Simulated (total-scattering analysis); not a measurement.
# Heating fcc Ni: energy and volume

500 atoms of fcc Ni were heated step by step at zero pressure. The method: classical molecular dynamics, ADP Ni potential (Mishin, Mehl and Papaconstantopoulos, Acta Mater. 53, 4029 (2005)). Each point is an average over 5.2 ps; the energy holds the mean potential energy and 3/2 kT of motion. The run at 2240 K is left out, neither a sound crystal nor a full liquid.

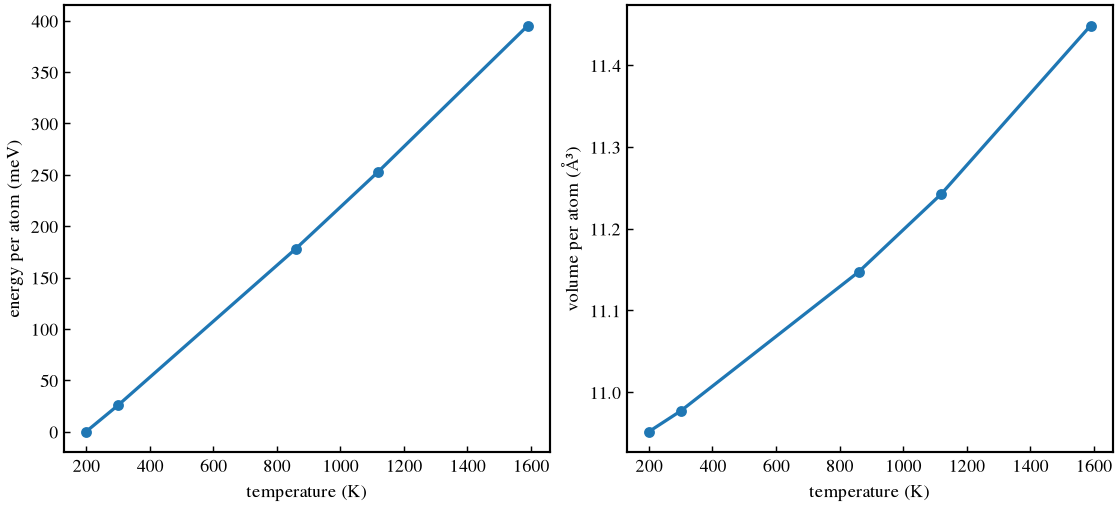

In the crystal the energy rises in a nearly straight line. Up to 860 K its slope is 3.14 k per atom (k is Boltzmann's constant). Classical mechanics gives 3 k for atoms on harmonic springs, half in motion and half in the springs: the rule of Dulong and Petit. The small difference comes from forces that aren't quite harmonic. Quantum effects, which this run leaves out, would lower it at low temperature. The volume per atom grows with it. A straight line up to 860 K means a linear expansion coefficient of 9.0 × 10⁻⁶ per K (a third of the relative slope of the volume). That is this potential's value, not a measured one. None of the runs shown melted in its few picoseconds. A small perfect crystal without a surface can be heated well beyond its melting point before it melts.

Values given without a source come from calculations.

The run (LAMMPS, dynamics of 29001 steps in all, Ni, 500 atoms) took 51 s on 1 thread of Arm Neoverse V1, shared host.
